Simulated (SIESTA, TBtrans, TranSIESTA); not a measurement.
# Transport through N2 in line between two B chains (relaxed at zero bias, lead layers held), part 3 of 5

How does N2 in line between two B chains (relaxed at zero bias, lead layers held) carry current as the voltage rises? The current runs along the third cell vector; the first and last atoms are layers of the leads.

SIESTA 5.4.2, TranSIESTA 5.4.2 and TBtrans 5.4.2; PBEsol, numerical atomic orbitals (DZP), PseudoDojo norm-conserving files converted to PSML; Green functions with half-infinite leads (the session's first sound run).

So far, transmission at the Fermi level: step 5 (T(E) at 0 V) 1.25. Also open channels of the lead: step 5 2.00.

## 6. Self-consistent junction under bias, bias 0.1 V

This step: PBEsol, numerical atomic orbitals (DZP), PseudoDojo norm-conserving files converted to PSML; open system by non-equilibrium Green functions (TranSIESTA 5.4.2).

The lower lead's level is set to +0.05 eV and the upper one's to -0.05 eV. The run starts from the density of the voltage before, since a large jump in bias often fails to converge.

Input file DEV.fdf:

```
SystemLabel DEV
NumberOfAtoms 16
NumberOfSpecies 2
%block ChemicalSpeciesLabel
  1 5 B
  2 7 N
%endblock ChemicalSpeciesLabel
LatticeConstant 1.0 Ang
%block LatticeVectors
  9.000000 0.000000 0.000000
  0.000000 9.000000 0.000000
  0.000000 0.000000 23.980000
%endblock LatticeVectors
AtomicCoordinatesFormat Ang
%block AtomicCoordinatesAndAtomicSpecies
  4.500000 4.500000 0.775000 1
  4.500000 4.500000 2.325000 1
  4.500000 4.500000 3.875000 1
  4.500000 4.500000 5.425000 1
  4.500000 4.500000 6.975000 1
  4.500000 4.500000 8.522176 1
  4.500000 4.500000 10.090143 1
  4.500000 4.500000 11.373360 2
  4.500000 4.500000 12.606649 2
  4.500000 4.500000 13.889846 1
  4.500000 4.500000 15.457827 1
  4.500000 4.500000 17.005000 1
  4.500000 4.500000 18.555000 1
  4.500000 4.500000 20.105000 1
  4.500000 4.500000 21.655000 1
  4.500000 4.500000 23.205000 1
%endblock AtomicCoordinatesAndAtomicSpecies
XC.Functional GGA
XC.Authors PBEsol
PAO.BasisSize DZP
PAO.EnergyShift 0.01 Ry
PAO.SplitNorm 0.15
Mesh.Cutoff 300 Ry
ElectronicTemperature 300 K
Spin non-polarized
MaxSCFIterations 120
SCF.MustConverge true
SCF.DM.Tolerance 0.002
SCF.H.Tolerance 0.03 eV
TS.SCF.DM.Tolerance 0.0001
TS.SCF.H.Tolerance 3.675e-04 Ry
SCF.Mixer.Method Pulay
SCF.Mixer.Weight 0.1
SCF.Mixer.History 4
WriteMullikenPop 1
%block kgrid.MonkhorstPack
  1 0 0 0.0
  0 1 0 0.0
  0 0 7 0.0
%endblock kgrid.MonkhorstPack
%block TS.Elecs
  Left
  Right
%endblock TS.Elecs
%block TS.Elec.Left
  HS ELEC.TSHS
  DM-init bulk
  chemical-potential Left
  semi-inf-direction -A3
  electrode-position 1
  bulk true
  Eta 0.0001 eV
  Out-of-core true
  tbt.Out-of-core false
%endblock TS.Elec.Left
%block TS.Elec.Right
  HS ELEC.TSHS
  DM-init bulk
  chemical-potential Right
  semi-inf-direction +A3
  electrode-position end -1
  bulk true
  Eta 0.0001 eV
  Out-of-core true
  tbt.Out-of-core false
%endblock TS.Elec.Right
%block TS.ChemPots
  Left
  Right
%endblock TS.ChemPots
%block TS.ChemPot.Left
  mu V/2
  contour.eq
    begin
      C-Left
      T-Left
    end
%endblock TS.ChemPot.Left
%block TS.Contour.C-Left
  part circle
  from -40.0 eV + V/2 to -10 kT + V/2
  points 25
  method g-legendre
%endblock TS.Contour.C-Left
%block TS.Contour.T-Left
  part tail
  from prev to inf
  points 10
  method g-fermi
%endblock TS.Contour.T-Left
%block TS.ChemPot.Right
  mu -V/2
  contour.eq
    begin
      C-Right
      T-Right
    end
%endblock TS.ChemPot.Right
%block TS.Contour.C-Right
  part circle
  from -40.0 eV - V/2 to -10 kT - V/2
  points 25
  method g-legendre
%endblock TS.Contour.C-Right
%block TS.Contour.T-Right
  part tail
  from prev to inf
  points 10
  method g-fermi
%endblock TS.Contour.T-Right
TS.Elecs.Neglect.Principal true
TS.Contours.Eq.Pole 2.5 eV
%block TS.Contours.nEq
  neq
%endblock TS.Contours.nEq
%block TS.Contour.nEq.neq
  part line
  from -|V|/2 - 5 kT to |V|/2 + 5 kT
  delta 0.02 eV
  method mid-rule
%endblock TS.Contour.nEq.neq
SaveElectrostaticPotential true
DM.UseSaveDM true
SolutionMethod transiesta
TS.Voltage 0.1 eV
TS.SCF.dQ.Converge false
TS.Contours.nEq.Eta 0.005 eV
```

The run is started by

```console
OMP_NUM_THREADS=1 mpirun -n 2 siesta DEV.fdf > main.scf0.1.out
```

Log:

```text
[set-up: chosen lines alone; mixer, timer, moment and ruler lines and repeats of a warning are left out throughout]
                           *  WELCOME TO SIESTA  *
reinit: Reading from file DEV.fdf
reinit: System Label: DEV
# WARNING: This information might be incomplete!
siesta: System type = chain
initatomlists: Number of atoms, orbitals, and projectors:     16   208   128
redata: Spin configuration                          = none
redata: Mesh Cutoff                                 =   300.0000 Ry
redata: Max. number of SCF Iter                     =      120
Total number of electrons:    52.000000
siesta: k-grid: Number of k-points = 4
ts: Voltage                                         =    0.1000 Volts
ts: Electronic temperature                          =  300.000000 K
ts: Solution method                                 =    BTD
ts:           >> Electrodes <<
ts: >> Left
ts:   Semi-infinite direction for electrode         = negative wrt. E3
ts:   Chemical shift                                =    0.050000 eV
ts:   Electronic temperature                        =  300.000000 K
ts:   Bulk H, S in electrode region                 =    T
ts: >> Right
ts:   Semi-infinite direction for electrode         = positive wrt. E3
ts:   Chemical shift                                =   -0.050000 eV
ts:   Electronic temperature                        =  300.000000 K
ts:   Bulk H, S in electrode region                 =    T
ts:            >> Residual contour <<
ts:    Number of poles                              =   16
ts:    Number of poles                              =   16
ts:          >> Equilibrium contour <<
ts:         >> non-Equilibrium contour <<
 Left principal cell is perfect!
 Right principal cell is perfect!
Attempting to read DM, EDM from TSDE file... Succeeded...
                     *  WELCOME TO TRANSIESTA  *
InitMesh: MESH = 96 x 96 x 250 = 2304000
InitMesh: Mesh cutoff (required, used) =   300.000   300.389 Ry
[...]
transiesta: Charge distribution, target =     52.00000
Total charge                  [Q]  :     51.94727
Device                        [D]  :     20.37827
Left                          [E1] :    13.66289
Left                 / device [C1] :     1.45306
Right                         [E2] :    13.66289
Right                / device [C2] :     1.45305
Other                         [O]  :      1.33711
Excess charge                [dQ]  : -5.27285E-02
ts-q:         D        E1        C1        E2        C2         dQ
ts-q:    20.387    13.663     1.476    13.663     1.428 -0.471E-01
[...]
iscf     Eharris(eV)        E_KS(eV)     FreeEng(eV)     dDmax    Ef(eV) dHmax(eV)
ts-scf:    1    -2166.401962    -2166.478941    -2166.478941  0.042886 -5.551446  0.897826
ts-q:    20.373    13.663     1.387    13.663     1.501 -0.756E-01
ts-scf:    2    -2165.077229    -2166.029079    -2166.029079  0.110302 -5.551446  1.954873
ts-q:    20.389    13.663     1.452    13.663     1.459 -0.371E-01
ts-scf:    3    -2167.049879    -2166.655405    -2166.655405  0.076024 -5.551446  0.095839
ts-q:    20.382    13.663     1.451    13.663     1.457 -0.476E-01
ts-scf:    4    -2166.450751    -2166.554180    -2166.554180  0.002440 -5.551446  0.039147
ts-q:    20.376    13.663     1.449    13.663     1.455 -0.565E-01
ts-scf:    5    -2166.364582    -2166.460364    -2166.460364  0.003582 -5.551446  0.030559
ts-q:    20.379    13.663     1.450    13.663     1.456 -0.523E-01
ts-scf:    6    -2166.543584    -2166.501584    -2166.501584  0.001219 -5.551446  0.005451
ts-q:    20.379    13.663     1.450    13.663     1.455 -0.524E-01
ts-scf:    7    -2166.499992    -2166.500808    -2166.500808  0.000419 -5.551446  0.001162
ts-q:    20.379    13.663     1.451    13.663     1.455 -0.524E-01
ts-scf:    8    -2166.500772    -2166.500793    -2166.500793  0.000124 -5.551446  0.000539
ts-q:    20.379    13.663     1.451    13.663     1.455 -0.524E-01
ts-scf:    9    -2166.501028    -2166.500908    -2166.500908  0.000023 -5.551446  0.000308
SCF Convergence by DM+H criterion
max |DM_out - DM_in|         :     0.0000234323
max |H_out - H_in|      (eV) :     0.0003080711
     Q(TS) - Q(dev)          :    -0.0523828047
SCF cycle converged after 9 iterations
[...]
siesta: E_KS(eV) =            -1650.1054
[...]
Max    0.635624    constrained
[...]
Max    0.429302    constrained
[...]
transiesta: Charge distribution, target =     52.00000
Total charge                  [Q]  :     51.94762
Device                        [D]  :     20.37884
Left                          [E1] :    13.66289
Left                 / device [C1] :     1.45058
Right                         [E2] :    13.66289
Right                / device [C2] :     1.45531
Other                         [O]  :      1.33711
Excess charge                [dQ]  : -5.23828E-02
[...]
siesta: Final energy (eV):
siesta:  Band Struct. =    -568.435834
siesta:       Kinetic =    1064.763091
siesta:       Hartree =    1936.400590
siesta:         Edftu =       0.000000
siesta:       Eso     =       0.000000
siesta:    Ext. field =       0.000000
siesta:         Exch. =    -530.525340
siesta:         Corr. =     -59.819558
siesta:     Bulk bias =       0.000000
siesta:   Exch.-corr. =    -590.344899
siesta:  Ion-electron =   -4823.020481
siesta:       Ion-ion =     762.096330
siesta:       Ekinion =       0.000000
siesta: D3 dispersion =       0.000000
siesta:         Total =   -1650.105368
ts:         E-dN  =       0.004198
ts:     Band Stru =    -302.885686
ts:       Kinetic =     595.636973
ts:      Ion-elec =   -4870.289903
ts:         Total =   -2166.500908
siesta:         Fermi =      -5.551446
siesta: Atomic forces (eV/Ang):
siesta:      1    0.000000   -0.000000   -0.058275
siesta:      2   -0.000000    0.000000    0.018439
siesta:      3   -0.000000   -0.000000    0.028508
siesta:      4   -0.000000   -0.000000   -0.259268
siesta:      5   -0.000000    0.000000    0.635624
siesta:      6    0.000000   -0.000000   -0.429302
siesta:      7   -0.000000    0.000000    0.182472
siesta:      8   -0.000000   -0.000000   -0.094071
siesta:      9    0.000000   -0.000000    0.122016
siesta:     10   -0.000000    0.000000   -0.186110
siesta:     11    0.000000   -0.000000    0.357263
siesta:     12    0.000000   -0.000000   -0.465818
siesta:     13    0.000000    0.000000    0.246896
siesta:     14    0.000000   -0.000000   -0.026679
siesta:     15    0.000000   -0.000000   -0.027601
siesta:     16   -0.000000    0.000000   -0.078689
siesta: ----------------------------------------
siesta:    Tot   -0.000000   -0.000000   -0.034596
[...]
WARNING: BASIS_ENTHALPY and BASIS_HARRIS_ENTHALPY files are deprecated. They will be removed in future releases.
[...]
Mulliken Atomic Populations:
Atom #   charge [q] valence [e]  Species
     1    -0.000000    3.000000  B
     2     0.000000    3.000000  B
     3    -0.000286    3.000286  B
     4    -0.007931    3.007931  B
     5    -0.048519    3.048519  B
     6    -0.040190    3.040190  B
     7    -0.353006    3.353006  B
     8     0.474613    4.525387  N
     9     0.475323    4.524677  N
    10    -0.353272    3.353272  B
    11    -0.035248    3.035248  B
    12    -0.051599    3.051599  B
    13    -0.007327    3.007327  B
    14    -0.000174    3.000174  B
    15     0.000000    3.000000  B
    16     0.000000    3.000000  B
--------------------
 Total     0.052383
[...]
dhscf: Vacuum level (max, mean) =   -0.098246   -0.279794 eV
[...]
Job completed
Job completed
```

Elapsed: 19 s, on 2 MPI ranks of Arm Neoverse V1, shared host; peak memory 0.68 GiB.

Electrostatic, mean over the points within 1.5 Å of the atoms' projections. The potential energy less that at 0 V, bias 0.1 V by z:

```
z (Å)  potential energy less that at 0 V, bias 0.1 V (eV)
    0                                              0.0500
    1                                              0.0479
    2                                              0.0459
    3                                              0.0440
    4                                              0.0427
    5                                              0.0425
    6                                              0.0452
    7                                              0.0509
    8                                              0.0431
    9                                              0.0177
   10                                             0.00284
   11                                             0.00355
   12                                             -3.5e-5
   13                                            -0.00308
   14                                            -0.00345
   15                                             -0.0189
   16                                             -0.0439
   17                                             -0.0508
   18                                             -0.0452
   19                                             -0.0428
   20                                             -0.0430
   21                                             -0.0444
   22                                             -0.0463
   23                                             -0.0483
```

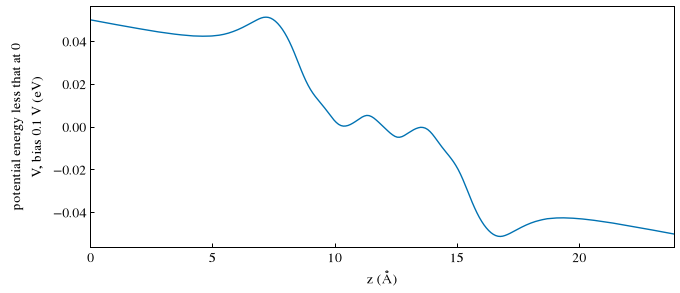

Potential energy less that at 0 V, bias 0.1 V against z.

The open region is not held to a fixed charge; it ends 0.052 electron under neutrality, which can shift levels. Over a third of the bias falls in the electrode layers or within 2 Å of them; a longer scattering region was not tried.

## 7. Transmission and current under bias, bias 0.1 V

This step: PBEsol, numerical atomic orbitals (DZP), PseudoDojo norm-conserving files converted to PSML; open system by non-equilibrium Green functions (TBtrans 5.4.2).

The transmission is formed anew from the Hamiltonian under bias, and the current is its integral weighted by the difference of the leads' Fermi functions.

Input file TBT.fdf:

```
TS.Voltage 0.1 eV
%block TBT.k
  1 0 0 0.0
  0 1 0 0.0
  0 0 1 0.0
%endblock TBT.k
%block TBT.Contour.line
  from -2.0125 eV to 2.0125 eV
  delta 0.025 eV
  method mid-rule
%endblock TBT.Contour.line
TBT.T.Bulk true
TBT.DOS.Gf true
TBT.T.Eig 3
TBT.Elecs.Eta 0.0001 eV
TBT.DOS.A true
TBT.Current.Orb true
%include DEV.fdf
```

The run is started by

```console
OMP_NUM_THREADS=1 mpirun -n 2 tbtrans TBT.fdf > main.tbt0.1.out
```

Log:

```text
[set-up: chosen lines alone; mixer, timer, moment and ruler lines and repeats of a warning are left out throughout]
                           *  WELCOME TO TBtrans  *
reinit: Reading from file TBT.fdf
reinit: System Label: DEV
tbt: Number of transport k-points = 1
tbt: Electronic temperature (reference)             =  300.0000 K
tbt: Voltage                                        =    0.1000 Volts
tbt:           >> Electrodes <<
tbt: >> Left
tbt:   Chemical shift                               =    0.050000 eV
tbt:   Electronic temperature                       =  300.000000 K
tbt:   Electrode self-energy imaginary Eta          =  0.1000E-03 eV
tbt: >> Right
tbt:   Chemical shift                               =   -0.050000 eV
tbt:   Electronic temperature                       =  300.000000 K
tbt:   Electrode self-energy imaginary Eta          =  0.1000E-03 eV
ts:              >> TBtrans contour <<
 Left principal cell is perfect!
 Right principal cell is perfect!
Region (6): [A]-device
  [ 6 -- 11 ]
  [ 1 -- 5 ]
  [ 6 -- 10 ]
  [ 12 -- 16 ]
  [ 7 -- 11 ]
Region (2): [TRI] device region
tbt: [memory] sum of electrode and sparse: 0.991 MB
tbt: Estimated file size of DEV.TBT.nc: 3.871 MB
[...]
Currents (ensure entire Fermi function window):
Left -> Right, V [V] / I [A]: 0.100000     V / 0.482737E-05 A
Left -> Right, V [V] / P [W]: 0.100000     V / -.241090E-06 W
```

Run time: 2.9 s. Hardware: 2 MPI ranks; peak memory 0.18 GiB.

Numbers from this step:

```
transmission at the Fermi level : 1.247
current                         : 9.65e-6 A, both spins
```

One spin; bias 0.1 V; set to 0 where a lead has no channel. Transmission against energy, zero at the mean Fermi level:

```
energy (eV)  transmission
     -2.000             0
     -1.800             0
     -1.600             0
     -1.400             0
     -1.200             0
     -1.000             0
     -0.800         0.565
     -0.600         0.993
     -0.400          1.16
     -0.200          1.23
      0.000          1.25
      0.025          1.25
      0.200          1.24
      0.400          1.22
      0.600          1.20
      0.800          1.18
      1.000          1.15
      1.200          1.14
      1.400          1.12
      1.600          1.11
      1.800          1.10
      2.000          1.10
```

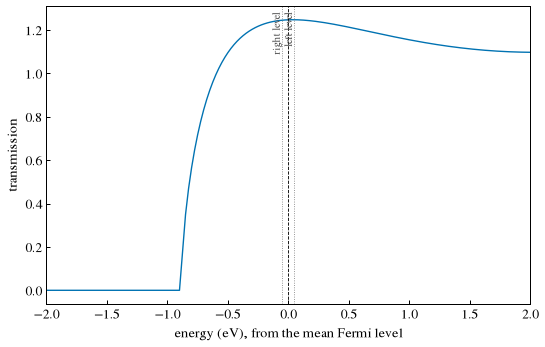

Transmission against energy.

The current is 9.65 μA for both spins, so I/V is 1.25 G0. TBtrans prints one spin, half of that. By hand: Landauer's sum over the window from -0.05 to 0.05 eV: T at five even points is 1.25, 1.25, 1.25, 1.25, 1.25, Simpson's rule gives a mean of 1.25, and I ≈ 77.48 µS × 1.25 × 0.1 V = 9.66 μA, with sharp Fermi edges.

## 8. Self-consistent junction under bias, bias 0.2 V

This step: PBEsol, numerical atomic orbitals (DZP), PseudoDojo norm-conserving files converted to PSML; open system by non-equilibrium Green functions (TranSIESTA 5.4.2).

The bias moves on to 0.2 V from the last converged density.

DEV.fdf, as its differences from that of step 6:

```diff
@@ -139,3 +139,3 @@
 SolutionMethod transiesta
-TS.Voltage 0.1 eV
+TS.Voltage 0.2 eV
 TS.SCF.dQ.Converge false
```

The run is started by

```console
OMP_NUM_THREADS=1 mpirun -n 2 siesta DEV.fdf > main.scf0.2.out
```

Log:

```text
[...]
initatomlists: Number of atoms, orbitals, and projectors:     16   208   128
siesta: k-grid: Number of k-points = 4
ts: Voltage                                         =    0.2000 Volts
Attempting to read DM, EDM from TSDE file... Succeeded...
InitMesh: MESH = 96 x 96 x 250 = 2304000
[...]
iscf     Eharris(eV)        E_KS(eV)     FreeEng(eV)     dDmax    Ef(eV) dHmax(eV)
[...]
ts-scf:    6    -2166.542976    -2166.495746    -2166.495746  0.001256 -5.551446  0.006050
ts-q:    20.380    13.663     1.448    13.663     1.457 -0.525E-01
[...]
ts-q:    20.380    13.663     1.448    13.663     1.457 -0.525E-01
ts-scf:    9    -2166.493671    -2166.493635    -2166.493635  0.000082 -5.551446  0.000254
[...]
SCF Convergence by DM+H criterion
max |DM_out - DM_in|         :     0.0000820271
max |H_out - H_in|      (eV) :     0.0002539031
     Q(TS) - Q(dev)          :    -0.0524725033
SCF cycle converged after 9 iterations
Total charge                  [Q]  :     51.94753
Excess charge                [dQ]  : -5.24725E-02
siesta:         Total =   -1650.098096
siesta:         Fermi =      -5.551446
dhscf: Vacuum level (max, mean) =   -0.048246   -0.279902 eV
Job completed
```

Run time: 19 s. Hardware: 2 MPI ranks; peak memory 0.68 GiB.

Electrostatic, mean over the points within 1.5 Å of the atoms' projections. Potential energy less that at 0 V, bias 0.2 V against z:

```
z (Å)  potential energy less that at 0 V, bias 0.2 V (eV)
    0                                               0.100
    1                                              0.0958
    2                                              0.0917
    3                                              0.0880
    4                                              0.0853
    5                                              0.0849
    6                                              0.0905
    7                                               0.101
    8                                              0.0855
    9                                              0.0349
   10                                             0.00533
   11                                             0.00730
   12                                              1.1e-4
   13                                            -0.00591
   14                                            -0.00734
   15                                             -0.0387
   16                                             -0.0883
   17                                              -0.102
   18                                             -0.0908
   19                                             -0.0857
   20                                             -0.0862
   21                                             -0.0889
   22                                             -0.0926
   23                                             -0.0967
```

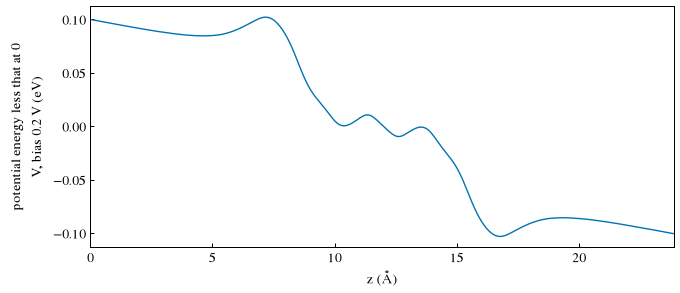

Potential energy less that at 0 V, bias 0.2 V, plotted against z.

The open region is not held to a fixed charge; it ends 0.052 electron under neutrality, which can shift levels. Over a third of the bias falls in the electrode layers or within 2 Å of them; a longer scattering region was not tried.

(Continued in part 4 of 5.)

[Logs are printed without paths, hosts, clocks, repeated set-up lines and the standing remarks that a program may print on its own settings, such as how far it seeks lower states.]

[Hosts, paths, dates, database ids (printed as entryN), source tags and the programs' standing remarks are cut or masked in the printed files.]

[The hand estimate by Mott's formula is printed only where it lies within 25 % of the full integral.]
